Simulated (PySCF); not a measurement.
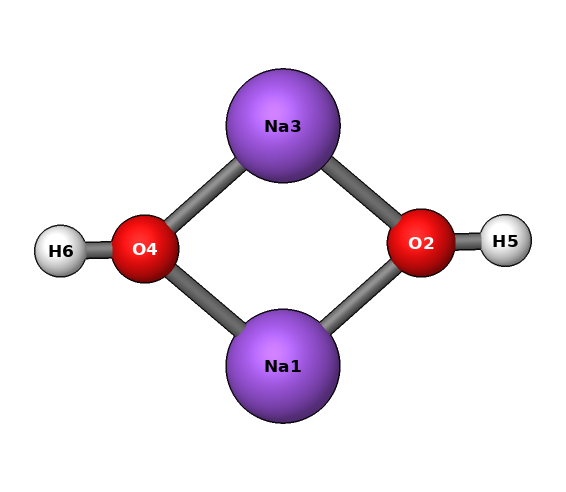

Computed geometry: PBE0-D3(BJ)/def2-SVP optimisation. No frequency run is at hand to confirm it as a minimum. Method: B3LYP/pcJ-1 indirect spin-spin coupling, non-relativistic, gas phase (PySCF 2.14.0). Isotopes: 1H, 17O.

Give the spin–spin coupling constants of these pairs, with the number of bonds between them: O2/H5, O4/H6, O2/O4, O2/H6, O4/H5.

```csv
pair,bonds apart,J (Hz)
"O2, H5",1,−78.4
"O4, H6",1,−78.4
"O2, O4",2,6.2
"O2, H6",3,−2.0
"O4, H5",3,−2.0
```

Timing: the B3LYP/pcJ-1 indirect spin-spin coupling run behind this (6 atoms in its input) took 5.2 s of wall time on one thread (processor not recorded).
